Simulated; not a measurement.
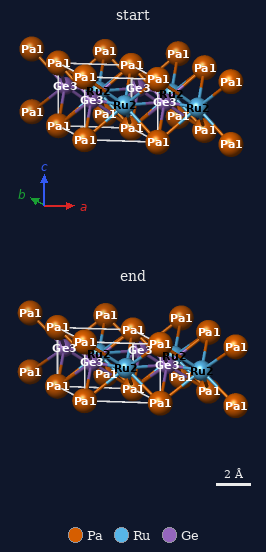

The structure of crystalline PaGeRu (built on the BaPtSb type) (coarse preliminary run) before (top) and after (bottom) a relaxation, at one scale.

The picture is a ball-and-stick view of the cell of the calculation, repeated 2 × 2 × 1 with one cell outlined, seen slightly off an axis.

Case: volume 20.944 Å^3/atom.

The calculation used DFT PBEsol, scalar-relativistic, plane waves, PAW.

The input:
```yaml
crystal:
  lattice:
    - [4.376467738, 0.0, 0.0]
    - [-2.188233869, 3.79013224, 0.0]
    - [0.0, 0.0, 3.7878968559]
  atoms:
    - { symbol: Pa, position: [0.0, 0.0, 0.0], spin: 0.05 }
    - { symbol: Ru, position: [0.6666666667, 0.3333333333, 0.5] }
    - { symbol: Ge, position: [0.3333333333, 0.6666666667, 0.5] }
basis:
  ecutwfc: 420
  ecutrho_ratio: 4
kpoints:
  mp_grid: { grid: [6, 6, 4] }
hamiltonian:
  xc: pbesol
scf:
  occupations: { method: gaussian, width: 0.05 }
output:
  forces: true
  stress: true
  eigenvalues: true
  populations: true
magnetization:
  spin_polarized: true
relax:
  f_tol: 0.04
  max_steps: 40
  cell: { stress_tol: 0.4, fix: [volume] }
```

Command:
```bash
dft run input.yaml --threads 4 --pin off --max-ram 4096MiB --backend cpu --events-out ev --progress --plain --runs-dir out
```

Question: What changed between the two?

Answer: No atom moves by more than 0.005 Å relative to the cell. The drawn cell changes at constant volume: a = b 4.376 → 4.521 Å (+3.3 %), c 3.788 → 3.549 Å (−6.3 %). Some distances before and after: Pa1–Pa1 3.788 → 3.549 Å, Ru2–Ge3 2.527 → 2.610 Å. The space group stays P-6m2 (No. 187). The energy falls by 16.1 meV per atom in 2 accepted moves (3 points after the start). All forces vanish by symmetry, so only the cell relaxes. Pressure: −13.02 GPa at the start and −16.31 GPa at the end. At 1 point the geometry stayed and the basis and grid were re-selected for the new cell (energy shift of less than 0.05 meV per atom at most each time). The program noted that the starting moments weren't kept. Cost: 27 s on 4 threads of Arm Neoverse N1, on a shared host, peak memory 0.53 GiB.

Limits of the set-up: the k-point mesh is coarse for a cell with partly filled bands.
